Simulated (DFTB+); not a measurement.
Single-point calculation, with input and output: SiH3SBrO2

SiH3SBrO2, SMILES O[Si](O)(S)Br, computed with GFN2-xTB, R-SCC, dispersion built in (DFTB+ 25.1).

The geometry: force field.

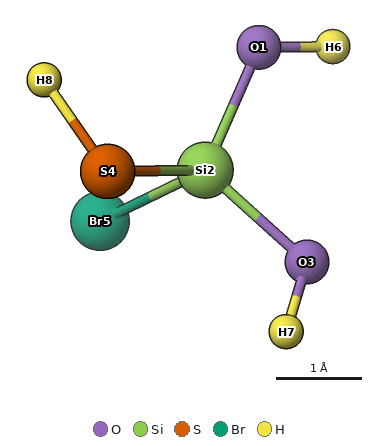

Figure 1. The input geometry (ball-and-stick view, seen at a tilt; atoms are numbered from 1 in the order of the input). Bond lengths as drawn: Br–Si 2.21 Å, H–O 1.03 to 1.04 Å, H–S 1.37 Å, O–Si 1.59 to 1.63 Å and S–Si 2.12 Å.

**Summary**

- outcome: converged
- Mermin free energy: −18.869638 hartree
- basis functions: 38
- HOMO: −10.87 eV
- LUMO: −5.88 eV
- dipole moment: 3.98 D
- hardware: 1 thread of Intel Xeon @ 2.90GHz (Ice Lake), 32 GiB of memory available, shared host
- peak memory: 0.072 GiB

Settings noted for this run: mixer.

**Input (dftb_in.hsd)**
```
Geometry = GenFormat {
  8 C
  O Si S Br H
     1  1     -1.416800      0.475200      0.485400
     2  2     -0.015400      0.084800     -0.163300
     3  1      1.085200      1.216800      0.226700
     4  3      0.665700     -1.752300      0.659100
     5  4     -0.162100     -0.051300     -2.361300
     6  5     -1.624300      1.491800      0.484700
     7  5      2.054600      0.882200      0.265600
     8  5     -0.494700     -2.404300      0.347300
}
Hamiltonian = xTB {
  Method = "GFN2-xTB"
  MaxSCCIterations = 100
  Mixer = DIIS {}
}
Options {
  WriteResultsTag = Yes
}
ParserOptions {
  ParserVersion = 14
}
```

Launch command:
```bash
dftb+ > dftb.out
```

**The program's output**
```
|  DFTB+ development version (commit: a23bfb2)

Reading input file 'dftb_in.hsd'
Parser version: 14

--------------------------------------------------------------------------------

Processed input in HSD format written to 'dftb_pin.hsd'

Starting initialization...
--------------------------------------------------------------------------------
OpenMP threads:              1
Chosen random seed:          1865726847
Current stacksize:           unlimited
Mode:                        Static calculation
Self consistent charges:     Yes
SCC-tolerance:                 0.100000E-04
Max. scc iterations:                    100
Shell resolved Hubbard:      Yes
Spin polarisation:           No
Nr. of up electrons:            16.000000
Nr. of down electrons:          16.000000
Periodic boundaries:         No
Electronic solver:           Relatively robust
Mixer:                       DIIS mixer
Mixing parameter:                  0.200000
Nr. of chrg. vectors to mix:              6
Max. SCC-cycles:                        100
tblite library version:      0.3.0
-> parametrization:          GFN2-xTB
-> repulsion:                Yes
-> dispersion:               Yes
-> halogen bonding:          No
-> electrostatics:           Yes
   -> isotropic:             Yes
   -> anisotropic:           Yes
   -> third-order:           Yes
Electronic temperature:              0.950045E-03 H      0.258520E-01 eV
Initial charges:             Set automatically (system chrg:   0.000E+00)
Included shells:             O:  s, p
                            Si:  s, p, d
                             S:  s, p, d
                            Br:  s, p, d
                             H:  s
Extra options:
                             Mulliken analysis

--------------------------------------------------------------------------------

***  Geometry step: 0

 iSCC Total electronic   Diff electronic      SCC error
    1   -0.18437731E+02    0.00000000E+00    0.17455159E+01
    2   -0.71988942E+01   -0.18437731E+02    0.68342124E+01
    3   -0.14872882E+02    0.11238836E+02    0.31769705E+01
    4   -0.15750226E+02   -0.76739873E+01    0.23496856E+01
    5   -0.16374221E+02   -0.87734462E+00    0.23776668E+01
    6   -0.18047378E+02   -0.62399446E+00    0.12944352E+01
    7   -0.18552033E+02   -0.16731569E+01    0.11396830E+01
    8   -0.18428635E+02   -0.50465515E+00    0.13075118E+01
    9   -0.18599095E+02    0.12339785E+00    0.11372037E+01
   10   -0.18586533E+02   -0.17046046E+00    0.10014675E+01
   11   -0.18930930E+02    0.12562568E-01    0.14288771E+00
   12   -0.18932779E+02   -0.34439677E+00    0.12025334E+00
   13   -0.18934011E+02   -0.18494255E-02    0.81607881E-01
   14   -0.18934847E+02   -0.12319203E-02    0.50924372E-01
   15   -0.18935601E+02   -0.83565795E-03    0.83176132E-02
   16   -0.18935652E+02   -0.75444750E-03    0.71709764E-02
   17   -0.18935686E+02   -0.51211557E-04    0.18672432E-02
   18   -0.18935661E+02   -0.33528580E-04    0.62469926E-03
   19   -0.18935678E+02    0.24388435E-04    0.43166289E-03
   20   -0.18935674E+02   -0.16428093E-04    0.97216540E-04
   21   -0.18935673E+02    0.36777046E-05    0.70916186E-04
   22   -0.18935674E+02    0.96618049E-06    0.28825424E-04
   23   -0.18935675E+02   -0.97187088E-06    0.48827535E-05

Total Energy:                      -18.8696375909 H         -513.4690 eV
Extrapolated to 0K:                -18.8696375909 H         -513.4690 eV
Total Mermin free energy:          -18.8696375909 H         -513.4690 eV
Force related energy:              -18.8696375909 H         -513.4690 eV

--------------------------------------------------------------------------------
--------------------------------------------------------------------------------
SCC                                    +       0.02 ( 89.6%)       0.02 ( 89.5%)
--------------------------------------------------------------------------------
Missing                                +       0.00 ( 10.4%)       0.00 ( 10.5%)
Total                                  =       0.02 (100.0%)       0.02 (100.0%)
--------------------------------------------------------------------------------
```

**File detailed.out**
```
Fermi distribution function

Calculation with static geometry

********************************************************************************
 iSCC Total electronic   Diff electronic      SCC error
   23   -0.18935675E+02   -0.97187088E-06    0.48827535E-05
********************************************************************************

 Total charge:    -0.00000000

 Atomic gross charges (e)
 Atom           Charge
    1      -0.44070539
    2       0.64341182
    3      -0.47061511
    4      -0.34928853
    5      -0.18276493
    6       0.32791551
    7       0.32253296
    8       0.14951367

Nr. of electrons (up):     32.00000000
Atom populations (up)
 Atom       Population
    1       6.44070539
    2       3.35658818
    3       6.47061511
    4       6.34928853
    5       7.18276493
    6       0.67208449
    7       0.67746704
    8       0.85048633

l-shell populations (up)
 Atom Sh.   l       Population
    1   1   0       1.69362297
    1   2   1       4.74708242
    2   1   0       1.22182514
    2   2   1       1.54078653
    2   3   2       0.59397652
    3   1   0       1.70770512
    3   2   1       4.76290999
    4   1   0       1.97300610
    4   2   1       4.37345607
    4   3   2       0.00282635
    5   1   0       1.93678173
    5   2   1       5.24494994
    5   3   2       0.00103326
    6   1   0       0.67208449
    7   1   0       0.67746704
    8   1   0       0.85048633

Orbital populations (up)
 Atom Sh.   l   m       Population  Label
    1   1   0   0       1.69362297  s
    1   2   1  -1       1.38220409  p_y
    1   2   1   0       1.76639799  p_z
    1   2   1   1       1.59848035  p_x
    2   1   0   0       1.22182514  s
    2   2   1  -1       0.52609057  p_y
    2   2   1   0       0.51325638  p_z
    2   2   1   1       0.50143957  p_x
    2   3   2  -2       0.11827026  d_xy
    2   3   2  -1       0.17613853  d_yz
    2   3   2   0       0.13856273  d_z2
    2   3   2   1       0.08980448  d_xz
    2   3   2   2       0.07120052  d_x2-y2
    3   1   0   0       1.70770512  s
    3   2   1  -1       1.64071813  p_y
    3   2   1   0       1.81178801  p_z
    3   2   1   1       1.31040385  p_x
    4   1   0   0       1.97300610  s
    4   2   1  -1       1.28885909  p_y
    4   2   1   0       1.76561418  p_z
    4   2   1   1       1.31898281  p_x
    4   3   2  -2      -0.00026140  d_xy
    4   3   2  -1       0.00057455  d_yz
    4   3   2   0       0.00006435  d_z2
    4   3   2   1       0.00020599  d_xz
    4   3   2   2       0.00224286  d_x2-y2
    5   1   0   0       1.93678173  s
    5   2   1  -1       1.89159621  p_y
    5   2   1   0       1.45773061  p_z
    5   2   1   1       1.89562313  p_x
    5   3   2  -2       0.00158190  d_xy
    5   3   2  -1       0.00010887  d_yz
    5   3   2   0      -0.00029707  d_z2
    5   3   2   1      -0.00011557  d_xz
    5   3   2   2      -0.00024487  d_x2-y2
    6   1   0   0       0.67208449  s
    7   1   0   0       0.67746704  s
    8   1   0   0       0.85048633  s

Fermi level:                        -0.3077872392 H           -8.3753 eV
Band energy:                       -18.4742249670 H         -502.7092 eV
TS:                                  0.0000000000 H            0.0000 eV
Band free energy (E-TS):           -18.4742249670 H         -502.7092 eV
Extrapolated E(0K):                -18.4742249670 H         -502.7092 eV
Input / Output electrons (q):     32.0000000000     32.0000000000

Energy H0:                         -18.9944906141 H         -516.8664 eV
Energy SCC:                          0.0588158217 H            1.6005 eV
Total Electronic energy:           -18.9356747924 H         -515.2659 eV
Repulsive energy:                    0.0726828682 H            1.9778 eV
Total energy:                      -18.8696375909 H         -513.4690 eV
Extrapolated to 0:                 -18.8696375909 H         -513.4690 eV
Total Mermin free energy:          -18.8696375909 H         -513.4690 eV
Force related energy:              -18.8696375909 H         -513.4690 eV

Non-constrained calculation

SCC converged

Dipole moment:   -0.08307850    0.71825996    1.38958168 au
Dipole moment:   -0.21116449    1.82563486    3.53196461 Debye
```

**File band.out**
```
 KPT            1  SPIN            1  KWEIGHT    1.0000000000000000
     1    -23.5866  2.00000
     2    -21.8956  2.00000
     3    -19.7030  2.00000
     4    -19.5600  2.00000
     5    -17.7754  2.00000
     6    -16.6792  2.00000
     7    -15.5796  2.00000
     8    -14.6616  2.00000
     9    -14.5273  2.00000
    10    -13.8451  2.00000
    11    -13.6482  2.00000
    12    -13.2661  2.00000
    13    -12.1434  2.00000
    14    -11.8473  2.00000
    15    -11.7686  2.00000
    16    -10.8673  2.00000
    17     -5.8833  0.00000
    18     -4.4680  0.00000
    19     -4.2690  0.00000
    20     -3.9422  0.00000
    21     -2.9604  0.00000
    22     -0.7635  0.00000
    23     -0.6121  0.00000
    24     -0.5459  0.00000
    25     -0.0809  0.00000
    26      0.1390  0.00000
    27      0.7827  0.00000
    28      0.7971  0.00000
    29      1.2131  0.00000
    30      2.2916  0.00000
    31      2.4061  0.00000
    32      4.0667  0.00000
    33      4.1794  0.00000
    34      9.0663  0.00000
    35     18.0551  0.00000
    36     18.5813  0.00000
    37     22.8647  0.00000
    38     28.4359  0.00000
```

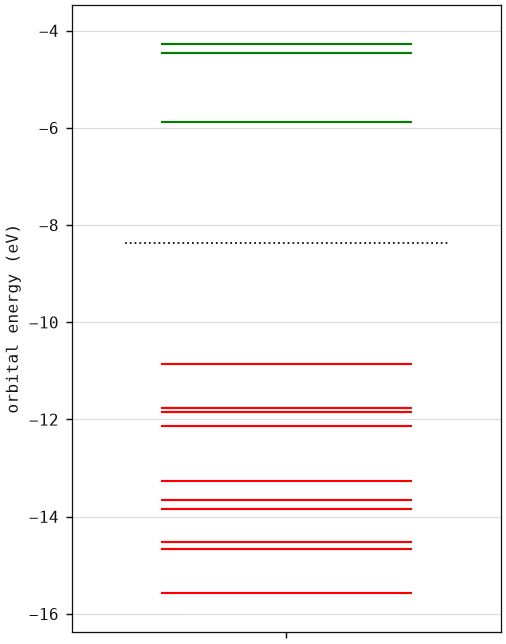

Figure 2. Orbital energies near the frontier; the dotted line parts filled from empty levels, and levels within 0.02 eV of each other stand side by side. Highest filled −10.87 eV, lowest empty −5.88 eV, 4.99 eV apart.

Time and hardware: the DFTB+ run behind this (8 atoms in its input) took 0.06 s of wall time on one thread of Intel Xeon Platinum 8375C (Ice Lake). The machine was shared, so the time is rough.
